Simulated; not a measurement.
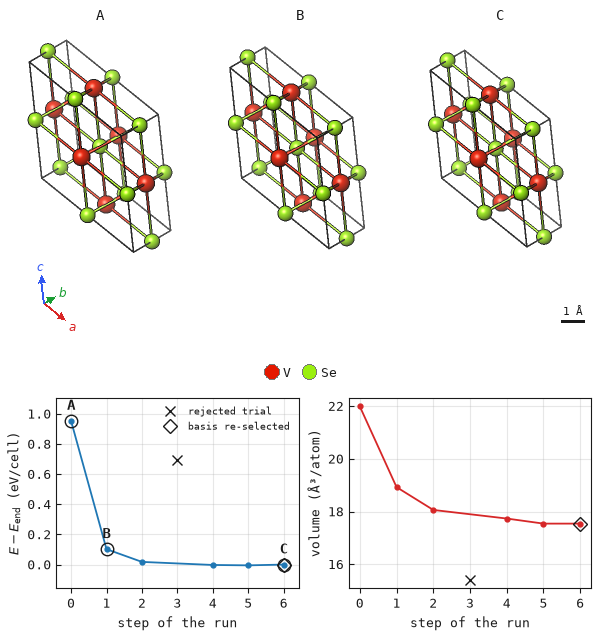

Frames of a relaxation of solid V3Se4 (a generated structure, set up in Im-3m) (coarse preliminary run), marked on the history of the run. A ball-and-stick model of the cell of the calculation, seen slightly off an axis.

Method: DFT PBE, scalar-relativistic, plane waves, PAW. Settings: plane-wave cutoff 420 eV; k-point mesh 4 × 4 × 4; occupations gaussian; smearing width 0.1 eV; collinear spin; cell and atoms relaxed; force threshold 0.04 eV/Å; at most 70 steps.

**What happens along the run?**

The atoms keep their places relative to the cell (all moves are under 0.005 Å). The drawn cell changes as follows: a = b = c 5.847 → 5.423 Å (−7.3 %); the volume changes by −20.2 %. Near-neighbour distances that change, for instance: Se–V 2.924 → 2.712 Å. The space group stays Im-3m (No. 229). Over 4 accepted moves (6 points after the start) the energy falls by 0.953 eV per cell of the calculation. All forces vanish by symmetry, so only the cell relaxes. Pressure: −9.81 GPa at the start and 0.22 GPa at the end. The line search rejected the trial step at point 3 of the run. The SCF was repeated once at an unchanged geometry on a basis and grid sized afresh for the cell, which shifted the energy by 5.2 meV per cell of the calculation at most. The run may lie on a higher electronic state than the lowest, so the end point isn't shown to be the ground-state structure. The run took 81 s on 1 thread of Intel(R) Xeon(R) 6975P-C (Granite Rapids), with other jobs on the host, peak memory 0.81 GiB. From step 0 to 1: volume −13.9 %, energy −0.851 eV per cell of the calculation. From step 1 to 6: volume −7.3 %, energy −0.102 eV per cell of the calculation.
